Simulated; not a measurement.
# Cd3F2: one candidate structure, part 2 of 3

Aim: relax Cd3F2 from this start, anti-corundum type (R-3c, No. 167), and see where it ends.

DFT PBE, scalar-relativistic, plane waves, PAW. Earlier steps stand in the parts before.

## (3) Relaxing cell and atoms

The input, input.yaml:

```yaml
crystal:
  lattice:
    - [3.1060981009, 1.7933065746, 5.6535649882]
    - [-3.1060981009, 1.7933065746, 5.6535649882]
    - [0.0, -3.5866131494, 5.6535649882]
  atoms:
    - { symbol: Cd, position: [0.05625, 0.44375, 0.75] }
    - { symbol: Cd, position: [0.75, 0.05625, 0.44375] }
    - { symbol: Cd, position: [0.44375, 0.75, 0.05625] }
    - { symbol: Cd, position: [0.94375, 0.55625, 0.25] }
    - { symbol: Cd, position: [0.25, 0.94375, 0.55625] }
    - { symbol: Cd, position: [0.55625, 0.25, 0.94375] }
    - { symbol: F, position: [0.85218, 0.85218, 0.85218] }
    - { symbol: F, position: [0.64782, 0.64782, 0.64782] }
    - { symbol: F, position: [0.14782, 0.14782, 0.14782] }
    - { symbol: F, position: [0.35218, 0.35218, 0.35218] }
basis:
  ecutwfc: 420
kpoints:
  mp_grid: { grid: [6, 6, 6] }
hamiltonian:
  xc: pbe
scf:
  occupations: { method: gaussian, width: 0.1 }
output:
  forces: true
  stress: true
  eigenvalues: true
relax:
  adjacent_minimum: "off"
  f_tol: 0.01
  max_steps: 80
  cell: { stress_tol: 0.05 }
```

On the command line:

```
> dft run input.yaml --threads 1 --pin off --max-ram 2560MiB --backend cpu --events-out ev --progress --plain --runs-dir out
```

Standard output:

```text
Warning: RAYON_NUM_THREADS=1 ignored (pool sized by the plan → 1); use --threads N
Engine: dft, aarch64-unknown-linux-gnu
Pseudopotentials: kind: paw
Pseudopotential: Cd, paw, valence charge 20, recommended cutoff 420 eV (normal), Cd.paw
Pseudopotential: F, paw, valence charge 7, recommended cutoff 420 eV (normal), F.paw
Functional definition: PBE
  parameter kappa = 0.804
  parameter beta = 0.06672455060314922
  exchange = pbe_x(kappa = kappa, mu = beta*pi^2/3)
  correlation = pbe_c(beta = beta)
Crystal: 10 atoms, lattice volume = 188.948 Å³
Basis set: ecut = 420 eV, 3709 PW (Γ), exchange–correlation on 90×90×90 points (8 copies of the dense FFT grid, shifted against one another)
Bands: 89, of which v1, the nominal top of the filled ones, is band 74 counted from 1 (73 counted from 0)
Symmetry: 12 space group operations
Space group: R-3c (ITA 167), of the structure as read, at distance tolerance 5.7e-5 Å
k-points: 32 of 216
Non-local potential: Cd, projectors of the file, l = 0: 3, l = 1: 2, l = 2: 2, l = 3: 1
Non-local potential: F, projectors of the file, l = 0: 2, l = 1: 2, l = 2: 1
PAW form: soft (Blöchl's): semilocal exchange-correlation on the pseudo side does not see the compensation charge
PAW one-centre angular grid: Cd, 590 points (default); XC on 64 Gauss nodes
PAW one-centre angular grid: F, 110 points (default); XC on 64 Gauss nodes
Initial density: superposition of atomic densities (neutral atoms: chi_scale 0, normalization atom), corrected by the library's trained network
Initial wavefunctions: pseudopotential atomic-orbital guess
Functional: x = pbe(κ = 0.804, μ = 0.2195149727645171), c = pbe(β = 0.06672455060314922)
SCF iter   1: F=—  HF=-52757.329425 eV  |F-HF|=—  |Δ(HF+E_count)|=         —  Δρ=3.42e-3  dr2=2.89e-2  ethr=1.77e-3  ⟨swp⟩=5.2  Hψ=9286  notcnv=0  defer=83
preconditioner: auto → LDOS  [metal: Δε(μ)=0.028 eV  Ē_g=13.112 eV  σ=0.100 eV  W_gap=0.16  n_scr=58 (ndim 8)  ℏωp=27.0 eV  f_vac=0.017  D(μ)=4.68/eV (n_scr^D=26)  β→1.0]
SCF iter   2: F=—  HF=-52757.329536 eV  |F-HF|=—  |Δ(HF+E_count)|=   1.10e-4  Δρ=1.87e-3  dr2=6.86e-3  ethr=1.95e-5  ⟨swp⟩=2.0  Hψ=4761  notcnv=0  defer=99
SCF iter   3: F=—  HF=-52757.328726 eV  |F-HF|=—  |Δ(HF+E_count)|=   8.10e-4  Δρ=1.29e-3  dr2=3.04e-3  ethr=4.63e-6  ⟨swp⟩=2.0  Hψ=4841  notcnv=0  defer=99
SCF iter   4: F=—  HF=-52757.327801 eV  |F-HF|=—  |Δ(HF+E_count)|=   9.25e-4  Δρ=1.99e-4  dr2=1.28e-4  ethr=2.05e-6  ⟨swp⟩=2.1  Hψ=4072  notcnv=0  defer=99
SCF iter   5: F=—  HF=-52757.327767 eV  |F-HF|=—  |Δ(HF+E_count)|=   3.39e-5  Δρ=8.30e-5  dr2=9.97e-6  ethr=8.67e-8  ⟨swp⟩=2.0  Hψ=4081  notcnv=0  defer=99
SCF iter   6: F=—  HF=-52757.327797 eV  |F-HF|=—  |Δ(HF+E_count)|=   2.94e-5  Δρ=1.36e-5  dr2=2.83e-7  ethr=6.73e-9  ⟨swp⟩=2.0  Hψ=4781  notcnv=0  defer=99
SCF iter   7: F=-52757.327797 eV  HF=-52757.327797 eV  |F-HF|=6.27e-9  |Δ(HF+E_count)|=   4.34e-7  Δρ=2.41e-6  dr2=8.25e-9  ethr=6.76e-11  ⟨swp⟩=9.0  Hψ=11643  notcnv=0
SCF 1 converged in 7 iterations: F = -52757.327797 eV  dr2 = 8.25e-9
relax step   1: F+E_penalty+E_count = -52757.32779699 eV  Δ(F+E_penalty+E_count) = +0.000e0 eV  max|allowed force component| = 2.894e-1 eV/Å  Δτ_max = 0.0000 Å  P = +3.834 GPa  Ω = 188.948 Å³  (7 SCF iters, dr2 threshold 1.00e-7 eV, accepted)
[... from here on, the SCF cycles and remarks between the steps are left out ...]
relax step   2: F+E_penalty+E_count = -52757.68537295 eV  Δ(F+E_penalty+E_count) = -3.576e-1 eV  max|allowed force component| = 2.829e-1 eV/Å  Δτ_max = 0.1549 Å  P = -1.403 GPa  Ω = 207.166 Å³  energy of the carried Pulay correction = -3.344e-2 eV  (9 SCF iters, dr2 threshold 1.00e-6 eV, accepted)
relax step   3: F+E_penalty+E_count = -52758.03040560 eV  Δ(F+E_penalty+E_count) = -3.450e-1 eV  max|allowed force component| = 1.875e-1 eV/Å  Δτ_max = 0.1926 Å  P = -2.373 GPa  Ω = 205.069 Å³  energy of the carried Pulay correction = -2.975e-2 eV  (9 SCF iters, dr2 threshold 1.00e-6 eV, accepted)
relax step   4: F+E_penalty+E_count = -52758.06671981 eV  Δ(F+E_penalty+E_count) = -3.631e-2 eV  max|allowed force component| = 4.941e-1 eV/Å  Δτ_max = 0.1941 Å  P = -0.575 GPa  Ω = 190.918 Å³  energy of the carried Pulay correction = -3.770e-3 eV  (9 SCF iters, dr2 threshold 1.00e-6 eV, accepted)
relax step   5: F+E_penalty+E_count = -52758.20548062 eV  Δ(F+E_penalty+E_count) = -1.388e-1 eV  max|allowed force component| = 2.476e-1 eV/Å  Δτ_max = 0.1239 Å  P = +0.655 GPa  Ω = 189.686 Å³  energy of the carried Pulay correction = -1.416e-3 eV  (9 SCF iters, dr2 threshold 1.00e-6 eV, accepted)
relax step   6: F+E_penalty+E_count = -52758.26177033 eV  Δ(F+E_penalty+E_count) = -5.629e-2 eV  max|allowed force component| = 1.819e-1 eV/Å  Δτ_max = 0.0555 Å  P = +0.310 GPa  Ω = 189.297 Å³  energy of the carried Pulay correction = -6.701e-4 eV  (8 SCF iters, dr2 threshold 1.00e-6 eV, accepted)
relax step   7: F+E_penalty+E_count = -52758.37113852 eV  Δ(F+E_penalty+E_count) = -1.094e-1 eV  max|allowed force component| = 2.300e-1 eV/Å  Δτ_max = 0.0473 Å  P = +0.561 GPa  Ω = 186.741 Å³  energy of the carried Pulay correction = +4.272e-3 eV  (8 SCF iters, dr2 threshold 1.00e-6 eV, accepted)
relax step   8: F+E_penalty+E_count = -52758.72140555 eV  Δ(F+E_penalty+E_count) = -3.503e-1 eV  max|allowed force component| = 2.386e-1 eV/Å  Δτ_max = 0.0716 Å  P = +0.064 GPa  Ω = 185.641 Å³  energy of the carried Pulay correction = +6.420e-3 eV  (8 SCF iters, dr2 threshold 1.00e-6 eV, accepted)
relax step   9: F+E_penalty+E_count = -52759.20375113 eV  Δ(F+E_penalty+E_count) = -4.823e-1 eV  max|allowed force component| = 1.179e-1 eV/Å  Δτ_max = 0.0784 Å  P = -0.278 GPa  Ω = 183.702 Å³  energy of the carried Pulay correction = +1.024e-2 eV  (8 SCF iters, dr2 threshold 1.00e-6 eV, accepted)
relax step  10: F+E_penalty+E_count = -52759.70827258 eV  Δ(F+E_penalty+E_count) = -5.045e-1 eV  max|allowed force component| = 7.488e-2 eV/Å  Δτ_max = 0.0529 Å  P = +0.952 GPa  Ω = 176.127 Å³  energy of the carried Pulay correction = +2.554e-2 eV  (9 SCF iters, dr2 threshold 1.00e-6 eV, accepted)
relax step  11: F+E_penalty+E_count = -52759.83229003 eV  Δ(F+E_penalty+E_count) = -1.240e-1 eV  max|allowed force component| = 1.976e-2 eV/Å  Δτ_max = 0.0303 Å  P = -0.232 GPa  Ω = 176.116 Å³  energy of the carried Pulay correction = +2.556e-2 eV  (6 SCF iters, dr2 threshold 1.00e-6 eV, accepted)
relax step  12: F+E_penalty+E_count = -52759.83580679 eV  Δ(F+E_penalty+E_count) = -3.517e-3 eV  max|allowed force component| = 1.777e-3 eV/Å  Δτ_max = 0.0025 Å  P = +0.038 GPa  Ω = 175.988 Å³  energy of the carried Pulay correction = +2.582e-2 eV  (4 SCF iters, dr2 threshold 1.00e-6 eV, accepted)
relax step  13: F+E_penalty+E_count = -52759.83556615 eV  Δ(F+E_penalty+E_count) = +2.406e-4 eV  max|allowed force component| = 1.976e-3 eV/Å  Δτ_max = 0.0011 Å  P = -0.025 GPa  Ω = 176.117 Å³  energy of the carried Pulay correction = +2.556e-2 eV  (4 SCF iters, dr2 threshold 2.76e-8 eV, accepted)
relax step  14: F+E_penalty+E_count = -52760.22351215 eV  Δ(F+E_penalty+E_count) = -3.879e-1 eV  max|allowed force component| = 1.286e-2 eV/Å  Δτ_max = 0.0000 Å  P = +2.635 GPa  Ω = 176.117 Å³  stress off target by 7.41e0 GPa  SCF on the basis re-selected at this cell (its energy is not comparable with the rows above)  (8 SCF iters)
relax step  15: F+E_penalty+E_count = -52760.44683544 eV  Δ(F+E_penalty+E_count) = -2.233e-1 eV  max|allowed force component| = 1.095e-1 eV/Å  Δτ_max = 0.0148 Å  P = +1.226 GPa  Ω = 180.596 Å³  energy of the carried Pulay correction = -9.747e-3 eV  (6 SCF iters, dr2 threshold 1.00e-6 eV, accepted)
relax step  16: F+E_penalty+E_count = -52760.59747277 eV  Δ(F+E_penalty+E_count) = -1.506e-1 eV  max|allowed force component| = 7.112e-2 eV/Å  Δτ_max = 0.0220 Å  P = +0.864 GPa  Ω = 183.642 Å³  energy of the carried Pulay correction = -1.665e-2 eV  (7 SCF iters, dr2 threshold 1.00e-6 eV, accepted)
relax step  17: F+E_penalty+E_count = -52760.62752429 eV  Δ(F+E_penalty+E_count) = -3.005e-2 eV  max|allowed force component| = 4.108e-2 eV/Å  Δτ_max = 0.0385 Å  P = -0.524 GPa  Ω = 190.463 Å³  energy of the carried Pulay correction = -3.054e-2 eV  (6 SCF iters, dr2 threshold 1.00e-6 eV, accepted)
relax step  18: F+E_penalty+E_count = -52760.63464699 eV  Δ(F+E_penalty+E_count) = -7.123e-3 eV  max|allowed force component| = 1.042e-2 eV/Å  Δτ_max = 0.0093 Å  P = -0.074 GPa  Ω = 188.762 Å³  energy of the carried Pulay correction = -2.723e-2 eV  (6 SCF iters, dr2 threshold 8.75e-7 eV, accepted)
relax step  19: F+E_penalty+E_count = -52760.63497355 eV  Δ(F+E_penalty+E_count) = -3.266e-4 eV  max|allowed force component| = 9.827e-3 eV/Å  Δτ_max = 0.0022 Å  P = +0.017 GPa  Ω = 188.609 Å³  energy of the carried Pulay correction = -2.694e-2 eV  (6 SCF iters, dr2 threshold 1.87e-8 eV, accepted)
relax step  20: F+E_penalty+E_count = -52760.73787041 eV  Δ(F+E_penalty+E_count) = -1.029e-1 eV  max|allowed force component| = 9.035e-3 eV/Å  Δτ_max = 0.0000 Å  P = +0.790 GPa  Ω = 188.609 Å³  stress off target by 1.88e0 GPa  SCF on the basis re-selected at this cell (its energy is not comparable with the rows above)  (8 SCF iters)
relax step  21: F+E_penalty+E_count = -52760.76896358 eV  Δ(F+E_penalty+E_count) = -3.109e-2 eV  max|allowed force component| = 4.005e-2 eV/Å  Δτ_max = 0.0139 Å  P = +0.249 GPa  Ω = 193.167 Å³  energy of the carried Pulay correction = -1.004e-2 eV  (6 SCF iters, dr2 threshold 1.00e-6 eV, accepted)
relax step  22: F+E_penalty+E_count = -52760.76997071 eV  Δ(F+E_penalty+E_count) = -1.007e-3 eV  max|allowed force component| = 1.545e-2 eV/Å  Δτ_max = 0.0207 Å  P = +0.096 GPa  Ω = 196.199 Å³  energy of the carried Pulay correction = -1.778e-2 eV  (6 SCF iters, dr2 threshold 7.75e-7 eV, accepted)
relax step  23: F+E_penalty+E_count = -52760.76849222 eV  Δ(F+E_penalty+E_count) = +1.478e-3 eV  max|allowed force component| = 1.876e-3 eV/Å  Δτ_max = 0.0013 Å  P = -0.007 GPa  Ω = 196.876 Å³  energy of the carried Pulay correction = -1.963e-2 eV  (5 SCF iters, dr2 threshold 9.23e-8 eV, accepted)
relax step  24: F+E_penalty+E_count = -52760.79536699 eV  Δ(F+E_penalty+E_count) = -2.687e-2 eV  max|allowed force component| = 4.246e-3 eV/Å  Δτ_max = 0.0000 Å  P = +0.068 GPa  Ω = 196.876 Å³  stress off target by 2.95e-1 GPa  SCF on the basis re-selected at this cell (its energy is not comparable with the rows above)  (7 SCF iters)
relax step  25: F+E_penalty+E_count = -52760.79482072 eV  Δ(F+E_penalty+E_count) = +5.463e-4 eV  max|allowed force component| = 3.882e-4 eV/Å  Δτ_max = 0.0081 Å  P = +0.046 GPa  Ω = 198.334 Å³  energy of the carried Pulay correction = -2.838e-3 eV  (6 SCF iters, dr2 threshold 2.18e-7 eV, accepted)
relax step  26: F+E_penalty+E_count = -52760.79243813 eV  Δ(F+E_penalty+E_count) = +2.383e-3 eV  max|allowed force component| = 2.442e-2 eV/Å  Δτ_max = 0.0022 Å  P = -0.169 GPa  Ω = 199.357 Å³  energy of the carried Pulay correction = -4.882e-3 eV  (6 SCF iters, dr2 threshold 1.61e-8 eV, rejected (line search))
relax step  27: F+E_penalty+E_count = -52760.79435913 eV  Δ(F+E_penalty+E_count) = +4.616e-4 eV  max|allowed force component| = 6.043e-4 eV/Å  Δτ_max = 0.0011 Å  P = +0.024 GPa  Ω = 198.620 Å³  energy of the carried Pulay correction = -3.409e-3 eV  (8 SCF iters, accepted)
relax step  28: F+E_penalty+E_count = -52760.79369207 eV  Δ(F+E_penalty+E_count) = +6.671e-4 eV  max|allowed force component| = 1.025e-4 eV/Å  Δτ_max = 0.0016 Å  P = +0.000 GPa  Ω = 198.975 Å³  energy of the carried Pulay correction = -4.127e-3 eV  (7 SCF iters, accepted)
relax step  29: F+E_penalty+E_count = -52760.79821168 eV  Δ(F+E_penalty+E_count) = -4.520e-3 eV  max|allowed force component| = 2.062e-4 eV/Å  Δτ_max = 0.0000 Å  P = +0.008 GPa  Ω = 198.975 Å³  stress off target by 4.70e-2 GPa  SCF on the basis re-selected at this cell (its energy is not comparable with the rows above)  (6 SCF iters)
basis re-selected at this cell: Δ(F+E_penalty+E_count) = -4.520e-3 eV, ΔP = +0.008 GPa vs the last step (what re-selecting the basis moved, of the pressure what is left beyond the Pulay correction that the steps carried, after the strain that the cell walked since its last selection, with what the two solves' SCF thresholds leave and, on support functions, any second-order correction that the steps lacked; it is no measure of the basis error at this ecutwfc). This SCF's stress stands 4.70e-2 GPa from its target on what of the cell is left free (relax.cell.stress_tol is 5.00e-2 GPa) and its largest allowed force component is 2.06e-4 eV/Å (relax.f_tol is 1.00e-2 eV/Å): within both
SCF converged after 6 iterations
Free energy (F): -52760.798212 eV
Harris-Foulkes:  -52760.798212 eV  (|F-HF|=2.91e-11)
Internal energy: -52760.790967 eV  (E = F + TS)
E sigma→0 (E₀):  -52760.794590 eV
Entropy (-TS):   -0.007244 eV (-0.724 meV/atom)
Fermi energy:    9.671153 eV
--- Per-component energies (eV) ---
  E_band       = -2964.181124
  E_kinetic    = 3851.218635
  E_local      = -23345.405884  (includes V_loc(G=0)·N_el)
  E_nonlocal   = 491.993619
  E_hartree    = 10639.052847
  E_xc         = -1377.316712
  E_vxc        = -1735.480574  (∫ρ·V_xc dr)
  E_paw        = -25300.278339  (= ΣΔE_a)
  E_vpaw       = -3504.621152  (= ΣTr[D̂ρ^β])
  E_aug_tail   = 0.008232  (compensation charges beyond the density's cutoff)
  E_ewald      = -17720.063365
  E_smearing   = -0.007244  (= −TS)
  E_closure    = -0.000000  (closes the sum)
  Σ components = -52760.798212   (vs F -52760.798212, Δ=0.00e0)
--- Forces (eV/Å), atoms counted from 1 ---
  atom   1  Cd     0.00016631    -0.00000000     0.00000000
  atom   2  Cd    -0.00008316     0.00014403     0.00000000
  atom   3  Cd    -0.00008316    -0.00014403    -0.00000000
  atom   4  Cd    -0.00016631     0.00000000     0.00000000
  atom   5  Cd     0.00008316    -0.00014403    -0.00000000
  atom   6  Cd     0.00008316     0.00014403     0.00000000
  atom   7  F      0.00000000     0.00000000    -0.00020617
  atom   8  F      0.00000000    -0.00000000     0.00020617
  atom   9  F     -0.00000000    -0.00000000     0.00020617
  atom  10  F     -0.00000000     0.00000000    -0.00020617
  max |Σ_I F_I| component: 6.34e-18 eV/Å
--- Stress (GPa, compression-positive) ---
       -0.011064       0.000000      -0.000000
        0.000000      -0.011064      -0.000000
       -0.000000      -0.000000       0.047033
  P = ⅓ Tr σ = 0.0083 GPa (0.083 kbar)
--- Band table (eV; the first three rows and the last of 32) ---
  k-point 0: bands = ["-93.1903", "-93.1903", "-93.1860", "-93.1860", "-93.1860", "-93.1860", "-54.2897", "-54.2897", "-54.2649", "-54.2649", "-54.2649", "-54.2649", "-54.2471", "-54.2469", "-54.2415", "-54.2415", "-54.2415", "-54.2415", "-54.2397", "-54.2397", "-54.2311", "-54.2311", "-54.2311", "-54.2311", "-13.8945", "-13.8115", "-13.6734", "-13.5991", "0.1615", "0.1675", "0.5477", "0.5477", "0.5654", "0.5654", "0.5737", "0.5806", "0.5806", "0.6171", "0.6220", "0.6220", "0.7032", "0.8210", "0.8210", "0.8268", "0.8268", "0.8635", "0.8956", "0.9025", "0.9967", "1.0971", "1.2128", "1.2128", "1.2304", "1.2304", "1.2418", "1.2418", "1.2481", "1.2481", "3.1536", "3.8841", "4.0636", "4.0636", "4.4359", "4.4359", "4.7915", "4.9735", "4.9735", "5.2261", "5.2287", "5.2287", "5.3643", "6.6278", "9.4433", "11.2269", "11.3215", "11.3215", "11.3764", "11.9547", "11.9547", "13.4565", "13.4565", "13.6038", "13.7145", "13.7145", "15.6558", "15.6558", "16.5430", "16.9802", "17.3321"]
[... 3 lines left out ...]
--- Relaxed structure (25 steps of the walk, 24 accepted, 4 SCFs on fresh bases) ---
  F+E_penalty+E_count = -52760.79821168 eV   max|allowed force component| = 2.062e-4 eV/Å   (the final SCF, on the basis selected at the relaxed cell)
  cell:  # Å, volume = 198.9746 Å³
    - [2.66552569452877, 1.5389419772203854, 8.08427878216735]
    - [-2.66552569452877, 1.5389419772203854, 8.08427878216735]
    - [-2.4317822596047592e-32, -3.077883954583764, 8.084278782140128]
  atoms:
    - { symbol: Cd, position: [0.11954274185054548, 0.3804572581494544, 0.7499999999999998] }
    - { symbol: Cd, position: [0.75, 0.11954274185054542, 0.38045725814945436] }
    - { symbol: Cd, position: [0.3804572581494543, 0.7499999999999998, 0.11954274185054553] }
    - { symbol: Cd, position: [0.8804572581494543, 0.6195427418505455, 0.2499999999999999] }
    - { symbol: Cd, position: [0.24999999999999994, 0.8804572581494545, 0.6195427418505456] }
    - { symbol: Cd, position: [0.6195427418505455, 0.25, 0.8804572581494541] }
    - { symbol: F, position: [0.8055367119722944, 0.8055367119722944, 0.8055367119722944] }
    - { symbol: F, position: [0.6944632880277054, 0.6944632880277054, 0.6944632880277053] }
    - { symbol: F, position: [0.19446328802770566, 0.19446328802770566, 0.19446328802770563] }
    - { symbol: F, position: [0.3055367119722943, 0.3055367119722943, 0.3055367119722943] }
```

Run time: 33 min. Hardware: 1 thread of Arm Neoverse N1, shared host; peak memory 0.81 GiB.

Relaxation path:

```
step  E - E(step 1) (eV/cell)  largest force component (eV/Å)  pressure (GPa)  volume (Å³)
   1                   0.0000                          0.2894            3.83       188.95
   2                  -0.3576                          0.2829           -1.40       207.17
   3                  -0.7026                          0.1875           -2.37       205.07
   4                  -0.7389                          0.4941           -0.57       190.92
   5                  -0.8777                          0.2476            0.66       189.69
   6                  -0.9340                          0.1819            0.31       189.30
   7                  -1.0433                          0.2300            0.56       186.74
   8                  -1.3936                          0.2386            0.06       185.64
   9                  -1.8760                          0.1179           -0.28       183.70
  10                  -2.3805                          0.0749            0.95       176.13
  11                  -2.5045                          0.0198           -0.23       176.12
  12                  -2.5080                          0.0018            0.04       175.99
  13                  -2.5078                          0.0020           -0.02       176.12
  14                  -2.8957                          0.0129            2.63       176.12
  15                  -3.1190                          0.1095            1.23       180.60
  16                  -3.2697                          0.0711            0.86       183.64
  17                  -3.2997                          0.0411           -0.52       190.46
  18                  -3.3069                          0.0104           -0.07       188.76
  19                  -3.3072                          0.0098            0.02       188.61
  20                  -3.4101                          0.0090            0.79       188.61
  21                  -3.4412                          0.0401            0.25       193.17
  22                  -3.4422                          0.0155            0.10       196.20
  23                  -3.4407                          0.0019           -0.01       196.88
  24                  -3.4676                          0.0042            0.07       196.88
  25                  -3.4670                          0.0004            0.05       198.33
  26                  -3.4646                          0.0244           -0.17       199.36
  27                  -3.4666                          0.0006            0.02       198.62
  28                  -3.4659                          0.0001            0.00       198.97
  29                  -3.4704                          0.0002            0.01       198.97
```

Step 1 is the start. Steps 14, 20, 24, 29 each repeat the geometry before them on a plane-wave basis chosen anew, so the energy can jump there without any move. Step 26 was tried and not accepted.

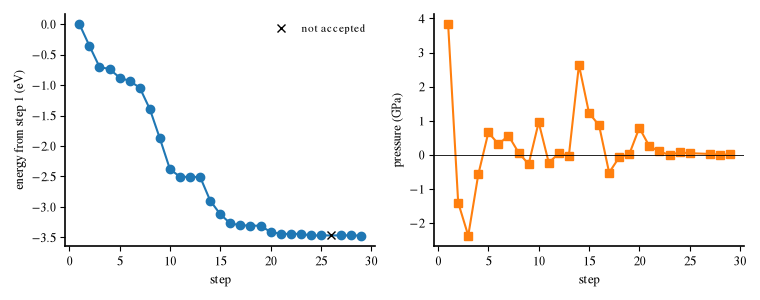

Energy and pressure along the relaxation.

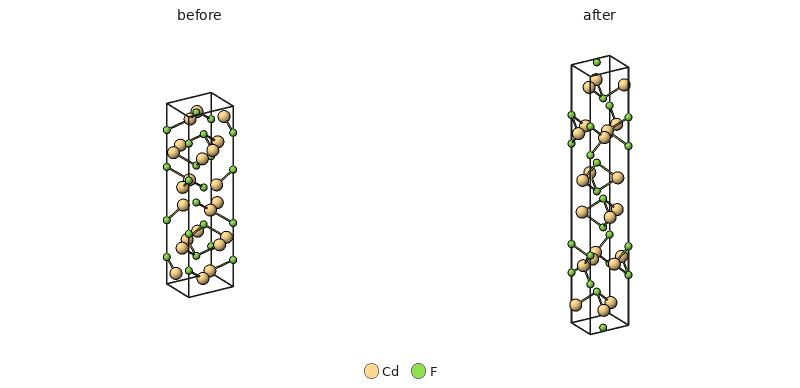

Before and after, at one scale.

Lengths and angles in the start's conventional setting:

|  | before | after | change |
| --- | --- | --- | --- |
| a (Å) | 6.212 | 5.331 | -14.2 % |
| b (Å) | 6.212 | 5.331 | -14.2 % |
| c (Å) | 16.961 | 24.253 | +43.0 % |
| volume (Å³/atom) | 18.89 | 19.90 | +5.3 % |
| shortest distance (Å) | 2.421 | 2.386 | -1.4 % |
| space group (0.01 Å) | R-3c | R-3c | same |

The run keeps the 12 symmetry operations of the start, so it could not have lowered the symmetry.

(Part 2 of 3 ends here.)
